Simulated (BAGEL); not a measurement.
# FCI/3-21G (density fitting with qzvpp-jkfit) run of H3S+ (sulfonium)

Aim: the vertical singlet–triplet gap of H3S+ (sulfonium) at FCI/3-21G (density fitting with qzvpp-jkfit), from 2 runs. 

The calculation is run with BAGEL 1.2.2.

2 further runs of the same task are left out: 2 that didn't finish.

## 1. Starting point

H3S+: 4 atoms, total charge +1, spin state singlet. SMILES: `[SH3+]`. Geometry: relaxed at GFN2-xTB.

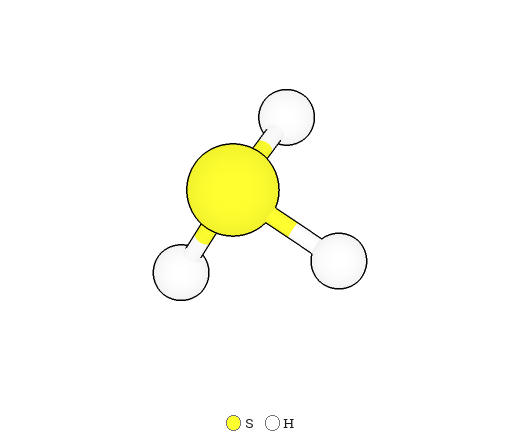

Viewed from a chosen angle; sulfur yellow, hydrogen white.

## 2. A single-point energy at FCI/3-21G (density fitting with qzvpp-jkfit)

Input file fci.json:

```json
{ "bagel": [

{
  "title": "molecule",
  "basis": "3-21g",
  "df_basis": "qzvpp-jkfit",
  "angstrom": "true",
  "geometry": [
    { "atom": "S", "xyz": [       0.301620,      -0.100910,      -0.445950 ] },
    { "atom": "H", "xyz": [       0.848020,       0.280920,       0.734350 ] },
    { "atom": "H", "xyz": [      -0.494150,      -1.037930,       0.125030 ] },
    { "atom": "H", "xyz": [      -0.655500,       0.857920,      -0.413440 ] }
  ]
},

{ "title": "hf", "charge": 1 },

{ "title": "fci", "nstate": 1, "charge": 1, "ncore": 5 }

]}
```

Started as:

```console
$ BAGEL_NUM_THREADS=1 BAGEL fci.json > fci.out
```

Log:

```text
* using 1 threads per process

  ===============================================================
  ===============================================================

  *** Geometry ***

  { "atom" : "S", "xyz" : [      0.569979,     -0.190692,     -0.842723 ] },
  { "atom" : "H", "xyz" : [      1.602526,      0.530862,      1.387720 ] },
  { "atom" : "H", "xyz" : [     -0.933808,     -1.961403,      0.236272 ] },
  { "atom" : "H", "xyz" : [     -1.238715,      1.621234,     -0.781288 ] },

  Number of auxiliary basis functions:      182

  Since a DF basis is specified, we compute 2- and 3-index integrals:
    o Being stored without compression. Storage requirement is 0.001 GB

  Number of basis functions:       19
  Number of electrons      :       19

    * METHOD: MOLECULE                             0.02

  *** RHF ***

  === Nuclear Repulsion ===
    19.5431508050

      * DIIS with orbital gradients will be used.

  === RHF iteration (3-21g) ===
      0       -396.91648026          0.02165374           0.00
      1       -396.94833579          0.00435873           0.00
      2       -396.94935567          0.00093643           0.00
      3       -396.94942961          0.00020707           0.00
      4       -396.94943564          0.00003723           0.00
      5       -396.94943582          0.00000250           0.00
      6       -396.94943582          0.00000035           0.00
      7       -396.94943582          0.00000004           0.00
      8       -396.94943582          0.00000001           0.00
    * SCF iteration converged.

    * Permanent dipole moment:
           (    0.550219,    -0.184090,    -0.813582) a.u.

    * METHOD: HF                                   0.03

  ---------------------------
        FCI calculation
  ---------------------------

  Performs exactly the same way as Knowles & Handy 1984 CPL

  o alpha-beta strings
      length:          2002
  o size of the space
      determinant space:  1002001
      spin-adapted space: 273273

  o single displacement lists (alpha)
      length:         44044
  o single displacement lists (beta)
      length:         44044
 Constructing space of all determinants that can formed by removing 1 electron from 4 alpha and 4 beta electrons.

 Space is made up of 4 determinants.
  o forming links

     guess   0:   closed 1111..........       open ..............

  === FCI iteration ===

      0  0      -396.94943582     4.15e-04      1.12
      1  0      -397.03290096     1.38e-04      1.09
      2  0      -397.03962209     4.06e-05      1.09
      3  0      -397.04013658     1.24e-05      1.09
      4  0      -397.04018250     3.72e-06      1.09
      5  0      -397.04018645     1.00e-06      1.09
      6  0      -397.04018675     3.28e-07      1.10
      7  0      -397.04018678     1.00e-07      1.10
      8  0      -397.04018679     3.16e-08      1.10
      9  0      -397.04018679     8.58e-09      1.11
     10  0      -397.04018679     2.51e-09      1.11
     11  0      -397.04018679     7.23e-10      1.11
     12  0      -397.04018679     2.11e-10      1.11
     13  0 *    -397.04018679     5.75e-11      0.96

     * ci vector, state   0, <S^2> = -0.0000
       2222..........    -0.9717527831
       22.22.........     0.0678850957
       2.22.2........     0.0678237985

    * METHOD: FCI                                 15.76

  ===============================================================
```

Wall time 16 s (1 thread of Arm Neoverse V2, shared host); peak memory 0.71 GiB.

## 3. The triplet at the same level

Input file job.json:

```json
{ "bagel" : [

{
  "title" : "molecule",
  "basis" : "3-21g",
  "df_basis" : "qzvpp-jkfit",
  "angstrom" : "true",
  "geometry" : [
    { "atom" : "S", "xyz" : [       0.301620,      -0.100910,      -0.445950 ] },
    { "atom" : "H", "xyz" : [       0.848020,       0.280920,       0.734350 ] },
    { "atom" : "H", "xyz" : [      -0.494150,      -1.037930,       0.125030 ] },
    { "atom" : "H", "xyz" : [      -0.655500,       0.857920,      -0.413440 ] }
  ]
},

{ "title" : "hf", "charge" : 1 },

{ "title" : "fci", "nstate" : 1, "charge" : 1, "ncore" : 5, "nspin" : 2 }

]}
```

Started as:

```console
$ BAGEL_NUM_THREADS=1 BAGEL job.json > job.out
```

Log:

```text
* using 1 threads per process

  ===============================================================
  ===============================================================

  *** Geometry ***

  { "atom" : "S", "xyz" : [      0.569979,     -0.190692,     -0.842723 ] },
  { "atom" : "H", "xyz" : [      1.602526,      0.530862,      1.387720 ] },
  { "atom" : "H", "xyz" : [     -0.933808,     -1.961403,      0.236272 ] },
  { "atom" : "H", "xyz" : [     -1.238715,      1.621234,     -0.781288 ] },

  Number of auxiliary basis functions:      182

  Since a DF basis is specified, we compute 2- and 3-index integrals:
    o Being stored without compression. Storage requirement is 0.001 GB

  Number of basis functions:       19
  Number of electrons      :       19

    * METHOD: MOLECULE                             0.02

  *** RHF ***

  === Nuclear Repulsion ===
    19.5431508050

      * DIIS with orbital gradients will be used.

  === RHF iteration (3-21g) ===
      0       -396.91648026          0.02165374           0.00
      1       -396.94833579          0.00435873           0.00
      2       -396.94935567          0.00093643           0.00
      3       -396.94942961          0.00020707           0.00
      4       -396.94943564          0.00003723           0.00
      5       -396.94943582          0.00000250           0.00
      6       -396.94943582          0.00000035           0.00
      7       -396.94943582          0.00000004           0.00
      8       -396.94943582          0.00000001           0.00
    * SCF iteration converged.

    * Permanent dipole moment:
           (    0.550219,    -0.184090,    -0.813582) a.u.

    * METHOD: HF                                   0.03

  ---------------------------
        FCI calculation
  ---------------------------

  Performs exactly the same way as Knowles & Handy 1984 CPL

  o alpha-beta strings
      length:          2366
  o size of the space
      determinant space:  728728
      spin-adapted space: 455455

  o single displacement lists (alpha)
      length:        100100
  o single displacement lists (beta)
      length:         13104
 Constructing space of all determinants that can formed by removing 1 electron from 5 alpha and 3 beta electrons.

 Space is made up of 4 determinants.
  o forming links

     guess   0:   closed 111...........       open ...11.........

  === FCI iteration ===

      0  0      -396.61053370     4.89e-04      0.82
      1  0      -396.70225779     1.96e-04      0.80
      2  0      -396.71439663     6.77e-05      0.81
      3  0      -396.71592279     2.85e-05      0.81
      4  0      -396.71625729     1.65e-05      0.81
      5  0      -396.71637501     9.78e-06      0.80
      6  0      -396.71640146     4.13e-06      0.81
      7  0      -396.71640559     1.49e-06      0.81
      8  0      -396.71640611     5.78e-07      0.81
      9  0      -396.71640619     2.23e-07      0.81
     10  0      -396.71640621     8.90e-08      0.83
     11  0      -396.71640621     3.63e-08      0.81
     12  0      -396.71640621     1.73e-08      0.81
     13  0      -396.71640621     2.05e-08      0.82
     14  0      -396.71640621     3.41e-08      0.81
     15  0      -396.71640621     5.31e-08      0.82
     16  0      -396.71640621     8.83e-08      0.81
     17  0      -396.71640622     1.45e-07      0.82
     18  0      -396.71640624     2.04e-07      0.83
     19  0      -396.71640626     1.82e-07      0.82
    ** throwing out 1 trial vectors **
     20  0      -396.71640628     2.12e-07      0.82
    ** throwing out 1 trial vectors **
     21  0      -396.71640632     2.57e-07      0.81
    ** throwing out 1 trial vectors **
     22  0      -396.71640634     1.58e-07      0.82
    ** throwing out 1 trial vectors **
     23  0      -396.71640635     6.06e-08      0.82
    ** throwing out 1 trial vectors **
     24  0      -396.71640635     2.20e-08      0.81
    ** throwing out 1 trial vectors **
     25  0      -396.71640635     7.91e-09      0.82
    ** throwing out 1 trial vectors **
     26  0      -396.71640635     3.21e-09      0.82
    ** throwing out 1 trial vectors **
     27  0      -396.71640635     1.43e-09      0.81
    ** throwing out 1 trial vectors **
     28  0      -396.71640635     5.45e-10      0.83
    ** throwing out 1 trial vectors **
     29  0      -396.71640635     1.96e-10      0.82
    ** throwing out 1 trial vectors **
     30  0 *    -396.71640635     9.13e-11      0.73

     * ci vector, state   0, <S^2> = 2.0000
       222aa.........     0.9346147162
       22a2.a........    -0.1346225965
       2a22a.........    -0.1343095535
       22a2..a.......    -0.1250629472
       2.2aa2........    -0.0662306573
       22aa2.........    -0.0655522617
       222a....a.....    -0.0536873851

    * METHOD: FCI                                 25.53

  ===============================================================
```

Wall time 26 s (1 thread of Arm Neoverse V2, shared host); peak memory 0.6 GiB.

## 4. Outcome

At FCI/3-21G (density fitting with qzvpp-jkfit), 5 core orbitals frozen:

```
                                        quantity          value
                           singlet: total energy  -397.04019 Eh
                           triplet: total energy  -396.71641 Eh
vertical energy of the triplet above the singlet       8.811 eV
```

**Reading.** At this shape the triplet lies 8.81 eV (203 kcal/mol) above the singlet.
